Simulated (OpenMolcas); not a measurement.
## How basis sets differ on GeCNClF (SMILES N#[C][Ge]([F])[Cl])

GeCNClF: 5 atoms, total charge 0, spin state doublet. As SMILES, `N#[C][Ge]([F])[Cl]`. The coordinates come from a PBE0-D4/def2-TZVP relaxation.

Quantity: the dipole moment, in D. The values are calculated.

| level | kind | program | value (D) | CPU time |
| --- | --- | --- | --- | --- |
| ROHF/ANO-R0 (sfX2C) | Hartree–Fock | OpenMolcas | 2.36 | 8.3 s |
| UHF/STO-3G | Hartree–Fock | OpenMolcas | 3.25 | 4.7 s |
| UHF/3-21G | Hartree–Fock | OpenMolcas | 3.15 | 7 s |
| UHF/cc-pVDZ | Hartree–Fock | OpenMolcas | 2.98 | 20 s |

All-electron rows without a relativistic Hamiltonian named are non-relativistic. The values span 2.36 to 3.25 D. Magnitudes only. Sets without polarisation functions give poor dipoles. CPU times are rough (shared hosts).

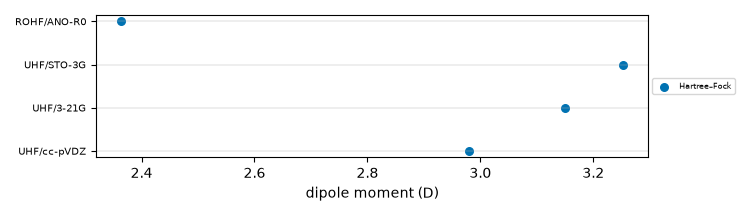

The values of the table, level by level.

Hardware used for the timed runs behind this: one thread of AMD EPYC 7R43 (Zen 3). The machines were shared with other jobs.
